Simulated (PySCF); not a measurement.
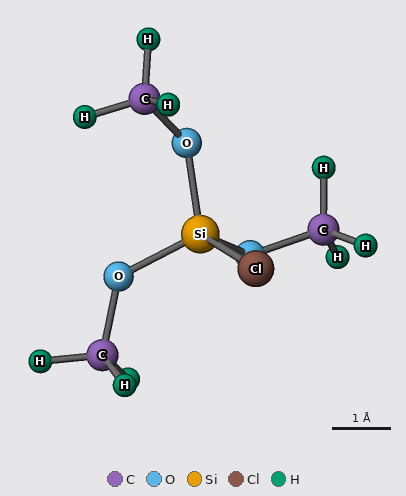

Figure 1. The input geometry (ball-and-stick view, seen at a tilt). Bond lengths as drawn: Cl–Si 2.03 Å, C–H 1.09 Å, C–O 1.41 Å and O–Si 1.61 Å.

## Run report: C3H9ClO3Si, excited-state calculation

The run: excited-state calculation of C3H9ClO3Si, SMILES CO[Si](Cl)(OC)OC. Method and program: TDA PBE0/3-21G, vertical, gas phase, core orbitals frozen in the response (PySCF 2.14.0).

The geometry comes from this level: GFN2-xTB. It belongs to a series of runs on one base structure; here: PBE0/3-21G; 12 states, TDA; guess huckel; damp 0.1.

## The input
```
{"job": {"kind": "uv", "xc": "PBE0", "basis": "3-21G", "nstates": 12, "ntriplets": 2, "tda": true, "scf": {"guess": "huckel", "damp": 0.1}}, "charge": 0, "multiplicity": 1}
C      2.658936    -0.448646     0.046680
O      1.516838     0.287242     0.410705
Si    -0.030046     0.002985     0.057039
Cl    -0.296937     0.027447    -1.954055
O     -0.441124    -1.436843     0.653720
C     -1.688708    -2.086025     0.638160
O     -0.942521     1.135000     0.752912
C     -0.910530     2.531578     0.588386
H      3.523440     0.067544     0.463140
H      2.603134    -1.460609     0.449129
H      2.748905    -0.500483    -1.040192
H     -2.432870    -1.491193     1.168647
H     -2.024022    -2.244595    -0.388649
H     -1.559861    -3.046625     1.136419
H      0.068519     2.924662     0.863566
H     -1.674723     2.951242     1.241982
H     -1.125426     2.799348    -0.448036
```

The first line tells a small driver script what to run in PySCF; the rest is the geometry in Å.

Hardware: 1 CPU thread, shared host.

Command:
```bash
OMP_NUM_THREADS=1 python <driver script> task.json out
```

## Log
```
damping 0.10 in the first 6 cycles
final grid: 139272 points
cycle   1  E = -1085.7295818720  dE = -2.611e-01  |g| = 3.915e+00  |ddm| = 6.075e+00
cycle   2  E = -1086.6147027568  dE = -8.851e-01  |g| = 3.293e+00  |ddm| = 4.925e+00
cycle   3  E = -1086.2511131176  dE =  3.636e-01  |g| = 3.659e+00  |ddm| = 5.428e+00
cycle   4  E = -1086.3418337108  dE = -9.072e-02  |g| = 3.780e+00  |ddm| = 5.592e+00
cycle   5  E = -1084.0340216948  dE =  2.308e+00  |g| = 4.751e+00  |ddm| = 8.623e+00
cycle   6  E = -1075.4105046008  dE =  8.624e+00  |g| = 7.341e+00  |ddm| = 1.056e+01
cycle   7  E = -1027.7967248237  dE =  4.761e+01  |g| = 7.601e+00  |ddm| = 3.310e+01
cycle   8  E = -1065.8698634582  dE = -3.807e+01  |g| = 7.043e+00  |ddm| = 3.503e+01
cycle   9  E = -1078.7640081908  dE = -1.289e+01  |g| = 5.554e+00  |ddm| = 1.221e+01
cycle  10  E = -1083.3373263542  dE = -4.573e+00  |g| = 4.074e+00  |ddm| = 7.276e+00
cycle  11  E = -1084.2599165495  dE = -9.226e-01  |g| = 3.431e+00  |ddm| = 7.437e+00
cycle  12  E = -1088.6580828393  dE = -4.398e+00  |g| = 1.134e+00  |ddm| = 6.153e+00
cycle  13  E = -1088.8127944526  dE = -1.547e-01  |g| = 6.131e-01  |ddm| = 9.978e-01
cycle  14  E = -1088.8853711466  dE = -7.258e-02  |g| = 4.166e-01  |ddm| = 5.806e-01
cycle  15  E = -1088.9229670121  dE = -3.760e-02  |g| = 1.740e-01  |ddm| = 5.114e-01
cycle  16  E = -1088.9279964542  dE = -5.029e-03  |g| = 5.423e-02  |ddm| = 2.231e-01
cycle  17  E = -1088.9285661785  dE = -5.697e-04  |g| = 9.658e-03  |ddm| = 5.425e-02
cycle  18  E = -1088.9285876618  dE = -2.148e-05  |g| = 2.214e-03  |ddm| = 9.490e-03
cycle  19  E = -1088.9285888490  dE = -1.187e-06  |g| = 7.406e-04  |ddm| = 3.055e-03
cycle  20  E = -1088.9285889569  dE = -1.079e-07  |g| = 2.395e-04  |ddm| = 9.233e-04
cycle  21  E = -1088.9285889664  dE = -9.465e-09  |g| = 7.173e-05  |ddm| = 2.572e-04
cycle  22  E = -1088.9285889676  dE = -1.194e-09  |g| = 8.689e-06  |ddm| = 8.668e-05
cycle  23  E = -1088.9285889676  dE = -1.592e-11  |g| = 5.910e-06  |ddm| = 1.666e-05
converged SCF energy = -1088.9285889676

Static polarisability (au): isotropic 59.835, principal 59.002 60.227 60.277

Singlet excitations
state   eV       nm        f      main configurations
  1   8.1177    152.7   0.01006   H->L 0.93
  2   8.1280    152.5   0.01058   H-1->L 0.92
  3   8.5531    145.0   0.00155   H-2->L 0.80, H-3->L 0.15
  4   8.8373    140.3   0.02196   H-4->L 0.52, H-5->L 0.41
  5   8.8407    140.2   0.02232   H-5->L 0.52, H-4->L 0.41
  6   8.9607    138.4   0.08899   H-3->L 0.76, H-2->L 0.13
  7   9.6424    128.6   0.01235   H-6->L 0.52, H-1->L+1 0.11, H->L+2 0.10
  8   9.6442    128.6   0.01151   H-7->L 0.52, H->L+1 0.12, H-1->L+1 0.10
  9   9.6931    127.9   0.03051   H->L+2 0.34, H-1->L+1 0.32, H->L+1 0.14
 10   9.7918    126.6   0.02020   H->L+1 0.40, H-6->L 0.29, H-1->L+1 0.21
 11   9.7975    126.5   0.02811   H-7->L 0.37, H->L+2 0.27, H->L+1 0.12
 12   9.8078    126.4   0.00772   H-1->L+2 0.59, H->L+2 0.13, H-6->L 0.08

Triplet excitations (Tamm-Dancoff, eV): 7.6211 7.6280
```

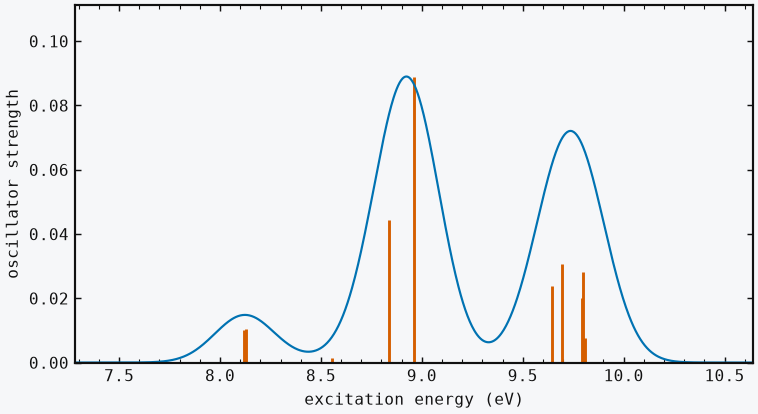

Figure 2. Computed excitations as sticks (degenerate states added up, dark ones marked on the axis), with a Gaussian envelope of 0.35 eV full width at half maximum, scaled to the tallest. Of the 12 states the lowest lies at 8.12 eV (f = 0.010); the strongest line is at 8.96 eV, or 138 nm (f = 0.089).

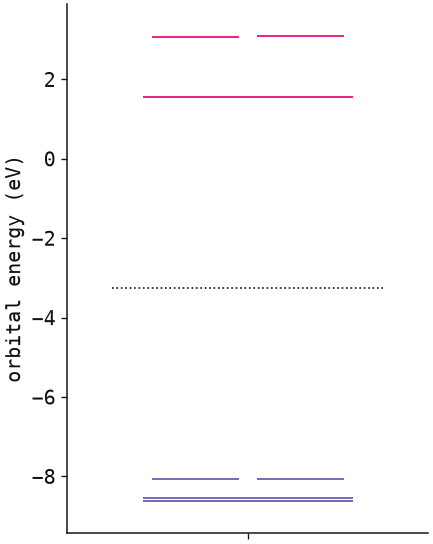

Figure 3. Orbital energies near the frontier; the dotted line parts filled from empty levels, and levels within 0.02 eV of each other stand side by side. Highest filled −8.07 eV, lowest empty 1.55 eV, 9.62 eV apart.

## Key numbers

| quantity | value |
| --- | --- |
| outcome | converged |
| total energy | −1088.928589 hartree |
| HOMO | −8.07 eV |
| LUMO | 1.55 eV |
| dipole moment | 0.57 D |
| mean polarisability | 59.84 a.u. |
| lowest singlet excitation | 8.12 eV |
| wall time | 25 s |
| peak memory | 0.59 GiB |

Settings chosen away from the usual ones: PBE0/3-21G; 12 states, TDA; guess huckel; damp 0.1.

Hardware: one thread of Arm Neoverse N1. The machine was shared with other jobs.
